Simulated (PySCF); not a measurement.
# BCCD(T)/STO-3G run of AlH2Cl (SMILES [H][Al]([H])[Cl])

What is the energy change on altering one bond length of AlH2Cl at BCCD(T)/STO-3G? Input form: a Python script.

The calculation is run with PySCF 2.14.0.

9 further runs of the same task are left out: 9 set aside as unsound or not needed.

## Step 1: The structure to begin with

AlH2Cl has 4 atoms, charge 0, and is taken as a singlet. SMILES: `[H][Al]([H])[Cl]`. The shape comes from GFN2-xTB, which is rough for such elements, and wasn't checked as a minimum.

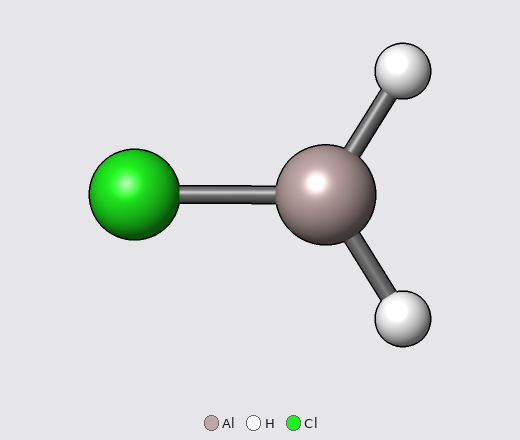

Viewed from a chosen angle; aluminium light grey, hydrogen white, chlorine green.

## Step 2: The energy at BCCD(T)/STO-3G

job.py reads:

```python
# AlH2Cl
from pyscf import gto, scf, cc
from pyscf.cc.bccd import bccd_kernel_

mol = gto.Mole()
mol.atom = 'Al 0.049780 0.082930 -0.002200; H 1.587020 0.109500 0.013310; H -0.651090 1.451440 -0.019500; Cl -0.985710 -1.643880 0.008400'
mol.verbose = 3
mol.basis = 'sto-3g'
mol.max_memory = 1860
mol.charge = 0
mol.build()

myscf = scf.RHF(mol)
myscf.conv_tol = 1e-10
myscf.kernel()
if not myscf.converged:
    myscf = myscf.newton().run(myscf.mo_coeff, myscf.mo_occ)

mycc = cc.CCSD(myscf, frozen=10).run()
mycc = bccd_kernel_(mycc, diis=True)
e_t = mycc.ccsd_t()
energy = mycc.e_tot + e_t
print('Final energy', energy)
```

On the command line:

```
$ OMP_NUM_THREADS=1 python job.py
```

What it wrote:

```text
converged SCF energy = -694.830607383862
E(CCSD) = -694.8765275657108  E_corr = -0.0459201818488547
BCCD loop starts.

******** <class 'pyscf.cc.ccsd.CCSD'> ********
CC2 = 0
CCSD nocc = 6, nmo = 10
frozen orbitals 10
max_cycle = 50
direct = 0
conv_tol = 1e-07
conv_tol_normt = 1e-05
diis_space = 6
diis_start_cycle = 0
diis_start_energy_diff = 1e+09
Init E_corr(CCSD) = -0.0457324530974185
cycle = 1  E_corr(CCSD) = -0.0473420820614571  dE = -0.00160962896  norm(t1,t2) = 0.0227554
cycle = 2  E_corr(CCSD) = -0.0469350223009675  dE = 0.00040705976  norm(t1,t2) = 0.00455617
cycle = 3  E_corr(CCSD) = -0.0468686720828777  dE = 6.63502181e-05  norm(t1,t2) = 0.00191431
cycle = 4  E_corr(CCSD) = -0.0468010986310539  dE = 6.75734518e-05  norm(t1,t2) = 0.000627366
cycle = 5  E_corr(CCSD) = -0.0467975587859007  dE = 3.53984515e-06  norm(t1,t2) = 0.000156087
cycle = 6  E_corr(CCSD) = -0.0467986564862592  dE = -1.09770036e-06  norm(t1,t2) = 2.87982e-05
cycle = 7  E_corr(CCSD) = -0.0467993137667832  dE = -6.57280524e-07  norm(t1,t2) = 8.39369e-06
cycle = 8  E_corr(CCSD) = -0.0467992680601393  dE = 4.57066439e-08  norm(t1,t2) = 1.5661e-06
CCSD converged
E(CCSD) = -694.8764029832048  E_corr = -0.04679926806013925
BCC iter:    0  E:    -694.876402983205  dE:    1.246e-04  |t1|:    2.812e-03

******** <class 'pyscf.cc.ccsd.CCSD'> ********
CC2 = 0
CCSD nocc = 6, nmo = 10
frozen orbitals 10
max_cycle = 50
direct = 0
conv_tol = 1e-07
conv_tol_normt = 1e-05
diis_space = 6
diis_start_cycle = 0
diis_start_energy_diff = 1e+09
Init E_corr(CCSD) = -0.0467076418713355
cycle = 1  E_corr(CCSD) = -0.0465686254395478  dE = 0.000139016432  norm(t1,t2) = 0.00241074
cycle = 2  E_corr(CCSD) = -0.0466070235300189  dE = -3.83980905e-05  norm(t1,t2) = 0.000433267
cycle = 3  E_corr(CCSD) = -0.0466171768523245  dE = -1.01533223e-05  norm(t1,t2) = 0.000139407
cycle = 4  E_corr(CCSD) = -0.0466222686503218  dE = -5.091798e-06  norm(t1,t2) = 3.17881e-05
cycle = 5  E_corr(CCSD) = -0.0466231826928569  dE = -9.14042535e-07  norm(t1,t2) = 9.51951e-06
cycle = 6  E_corr(CCSD) = -0.0466231555321118  dE = 2.71607451e-08  norm(t1,t2) = 1.88002e-06
CCSD converged
E(CCSD) = -694.8764153629343  E_corr = -0.04662315553211183
BCC iter:    1  E:    -694.876415362934  dE:   -1.238e-05  |t1|:    9.664e-05

******** <class 'pyscf.cc.ccsd.CCSD'> ********
CC2 = 0
CCSD nocc = 6, nmo = 10
frozen orbitals 10
max_cycle = 50
direct = 0
conv_tol = 1e-07
conv_tol_normt = 1e-05
diis_space = 6
diis_start_cycle = 0
diis_start_energy_diff = 1e+09
Init E_corr(CCSD) = -0.0466258046571129
cycle = 1  E_corr(CCSD) = -0.0466304900415766  dE = -4.68538446e-06  norm(t1,t2) = 7.91998e-05
cycle = 2  E_corr(CCSD) = -0.046629303573851  dE = 1.18646773e-06  norm(t1,t2) = 1.53396e-05
cycle = 3  E_corr(CCSD) = -0.0466289321132104  dE = 3.71460641e-07  norm(t1,t2) = 5.06915e-06
cycle = 4  E_corr(CCSD) = -0.0466287430234808  dE = 1.8908973e-07  norm(t1,t2) = 1.36533e-06
cycle = 5  E_corr(CCSD) = -0.0466287018506303  dE = 4.11728505e-08  norm(t1,t2) = 5.03336e-07
CCSD converged
E(CCSD) = -694.8764149273414  E_corr = -0.04662870185063027
BCC iter:    2  E:    -694.876414927341  dE:    4.356e-07  |t1|:    3.026e-06
CCSD(T) correction = -0.000782730722687649
Final energy -694.877197658064
```

It took 0.77 s on 1 thread of Arm Neoverse V2, shared host; peak memory 0.1 GiB.

## Step 3: The distorted shape

run.py reads:

```python
from pyscf import gto, scf, cc
from pyscf.cc.bccd import bccd_kernel_

mol = gto.M(
    atom='''
Al    -2.229926     0.116547    -0.027605
H      2.999033     0.206925     0.025152
H     -3.554378     2.702656    -0.060297
Cl    -4.186718    -3.146651    -0.007574
''',
    unit='bohr',
    basis='sto-3g',
    max_memory=1860,
    verbose=3,
)

mf = scf.RHF(mol)
mf.conv_tol = 1e-10
mf.kernel()
if not mf.converged:
    mf = mf.newton().run(mf.mo_coeff, mf.mo_occ)

mycc = cc.CCSD(mf, frozen=10).run()
mycc = bccd_kernel_(mycc, diis=True)
e_t = mycc.ccsd_t()
e_final = mycc.e_tot + e_t
print(f'total energy: {e_final:.8f} hartree')
```

On the command line:

```
$ OMP_NUM_THREADS=1 python run.py
```

What it wrote:

```text
converged SCF energy = -694.585040079513
E(CCSD) = -694.7136151296924  E_corr = -0.1285750501798908
BCCD loop starts.

******** <class 'pyscf.cc.ccsd.CCSD'> ********
CC2 = 0
CCSD nocc = 6, nmo = 10
frozen orbitals 10
max_cycle = 50
direct = 0
conv_tol = 1e-07
conv_tol_normt = 1e-05
diis_space = 6
diis_start_cycle = 0
diis_start_energy_diff = 1e+09
Init E_corr(CCSD) = -0.115010059659116
cycle = 1  E_corr(CCSD) = -0.157885982285001  dE = -0.0428759226  norm(t1,t2) = 0.253588
cycle = 2  E_corr(CCSD) = -0.141137037673065  dE = 0.0167489446  norm(t1,t2) = 0.0933022
cycle = 3  E_corr(CCSD) = -0.146185863366907  dE = -0.00504882569  norm(t1,t2) = 0.0446817
cycle = 4  E_corr(CCSD) = -0.146211624840849  dE = -2.57614739e-05  norm(t1,t2) = 0.00212526
cycle = 5  E_corr(CCSD) = -0.146125481548781  dE = 8.61432921e-05  norm(t1,t2) = 0.000836616
cycle = 6  E_corr(CCSD) = -0.146063979867746  dE = 6.1501681e-05  norm(t1,t2) = 0.000321292
cycle = 7  E_corr(CCSD) = -0.146054657108709  dE = 9.32275904e-06  norm(t1,t2) = 8.20655e-05
cycle = 8  E_corr(CCSD) = -0.146056455895236  dE = -1.79878653e-06  norm(t1,t2) = 3.28686e-05
cycle = 9  E_corr(CCSD) = -0.146056642956737  dE = -1.87061501e-07  norm(t1,t2) = 1.52773e-05
cycle = 10  E_corr(CCSD) = -0.146056980999121  dE = -3.38042383e-07  norm(t1,t2) = 5.84046e-06
cycle = 11  E_corr(CCSD) = -0.14605686479319  dE = 1.1620593e-07  norm(t1,t2) = 1.99206e-06
cycle = 12  E_corr(CCSD) = -0.146056836045654  dE = 2.87475368e-08  norm(t1,t2) = 8.01156e-07
CCSD converged
E(CCSD) = -694.7133759941205  E_corr = -0.1460568360456535
BCC iter:    0  E:    -694.713375994120  dE:    2.391e-04  |t1|:    7.151e-02

******** <class 'pyscf.cc.ccsd.CCSD'> ********
CC2 = 0
CCSD nocc = 6, nmo = 10
frozen orbitals 10
max_cycle = 50
direct = 0
conv_tol = 1e-07
conv_tol_normt = 1e-05
diis_space = 6
diis_start_cycle = 0
diis_start_energy_diff = 1e+09
Init E_corr(CCSD) = -0.141111669238877
cycle = 1  E_corr(CCSD) = -0.12958872771157  dE = 0.0115229415  norm(t1,t2) = 0.0925507
cycle = 2  E_corr(CCSD) = -0.136485490023532  dE = -0.00689676231  norm(t1,t2) = 0.0373959
cycle = 3  E_corr(CCSD) = -0.135230685630071  dE = 0.00125480439  norm(t1,t2) = 0.0152755
cycle = 4  E_corr(CCSD) = -0.135849783127215  dE = -0.000619097497  norm(t1,t2) = 0.00239436
cycle = 5  E_corr(CCSD) = -0.135870341421128  dE = -2.05582939e-05  norm(t1,t2) = 0.00032936
cycle = 6  E_corr(CCSD) = -0.135862966825294  dE = 7.37459583e-06  norm(t1,t2) = 7.03015e-05
cycle = 7  E_corr(CCSD) = -0.135863996477068  dE = -1.02965177e-06  norm(t1,t2) = 3.0198e-05
cycle = 8  E_corr(CCSD) = -0.135865270451794  dE = -1.27397473e-06  norm(t1,t2) = 1.1683e-05
cycle = 9  E_corr(CCSD) = -0.135865142753762  dE = 1.27698032e-07  norm(t1,t2) = 5.71448e-06
cycle = 10  E_corr(CCSD) = -0.135865362588022  dE = -2.1983426e-07  norm(t1,t2) = 1.92907e-06
cycle = 11  E_corr(CCSD) = -0.135865306462087  dE = 5.61259351e-08  norm(t1,t2) = 5.20259e-07
CCSD converged
E(CCSD) = -694.7134187389192  E_corr = -0.135865306462087
BCC iter:    1  E:    -694.713418738919  dE:   -4.274e-05  |t1|:    3.692e-04

******** <class 'pyscf.cc.ccsd.CCSD'> ********
CC2 = 0
CCSD nocc = 6, nmo = 10
frozen orbitals 10
max_cycle = 50
direct = 0
conv_tol = 1e-07
conv_tol_normt = 1e-05
diis_space = 6
diis_start_cycle = 0
diis_start_energy_diff = 1e+09
Init E_corr(CCSD) = -0.135871845286124
cycle = 1  E_corr(CCSD) = -0.135913377048592  dE = -4.15317625e-05  norm(t1,t2) = 0.000388945
cycle = 2  E_corr(CCSD) = -0.135890533805531  dE = 2.28432431e-05  norm(t1,t2) = 0.000138491
cycle = 3  E_corr(CCSD) = -0.135895631179294  dE = -5.09737376e-06  norm(t1,t2) = 5.83202e-05
cycle = 4  E_corr(CCSD) = -0.135894007270784  dE = 1.62390851e-06  norm(t1,t2) = 1.40517e-05
cycle = 5  E_corr(CCSD) = -0.13589374178776  dE = 2.65483023e-07  norm(t1,t2) = 3.28126e-06
cycle = 6  E_corr(CCSD) = -0.135893673088393  dE = 6.86993673e-08  norm(t1,t2) = 1.5799e-06
CCSD converged
E(CCSD) = -694.7134198205378  E_corr = -0.1358936730883932
BCC iter:    2  E:    -694.713419820538  dE:   -1.082e-06  |t1|:    1.616e-05

******** <class 'pyscf.cc.ccsd.CCSD'> ********
CC2 = 0
CCSD nocc = 6, nmo = 10
frozen orbitals 10
max_cycle = 50
direct = 0
conv_tol = 1e-07
conv_tol_normt = 1e-05
diis_space = 6
diis_start_cycle = 0
diis_start_energy_diff = 1e+09
Init E_corr(CCSD) = -0.13589412387234
cycle = 1  E_corr(CCSD) = -0.135895376800483  dE = -1.25292814e-06  norm(t1,t2) = 1.51717e-05
cycle = 2  E_corr(CCSD) = -0.135894671221973  dE = 7.0557851e-07  norm(t1,t2) = 3.74113e-06
cycle = 3  E_corr(CCSD) = -0.135894796975039  dE = -1.25753066e-07  norm(t1,t2) = 1.54198e-06
cycle = 4  E_corr(CCSD) = -0.135894748108473  dE = 4.8866566e-08  norm(t1,t2) = 6.07827e-07
CCSD converged
E(CCSD) = -694.7134196886979  E_corr = -0.135894748108473
BCC iter:    3  E:    -694.713419688698  dE:    1.318e-07  |t1|:    1.210e-06
CCSD(T) correction = -0.00332915567923903
total energy: -694.71674884 hartree
```

It took 0.95 s on 1 thread of Arm Neoverse V2, shared host; peak memory 0.1 GiB.

## Step 4: Outcome

Level: BCCD(T)/STO-3G, 10 core orbitals frozen.

```
                                                          quantity          value
                                         first shape: total energy  -694.87720 Eh
         first shape: correlation energy (10 core orbitals frozen)      -46.6 mEh
                                       first shape: (T) correction      -0.78 mEh
                                     distorted shape: total energy  -694.71675 Eh
     distorted shape: correlation energy (10 core orbitals frozen)     -131.7 mEh
                                   distorted shape: (T) correction      -3.33 mEh
energy change with the Al1–H2 bond stretched from 1.538 to 2.768 Å       4.366 eV
```

With the Al1–H2 bond stretched from 1.538 to 2.768 Å the energy rises by 4.37 eV (421 kJ/mol). The first shape isn't relaxed at this level, so the change isn't measured from a minimum. The minimal basis adds a large error of its own. The triples (first shape) make up 1.7 % of the correlation energy. The triples (distorted shape) make up 2.5 % of the correlation energy.
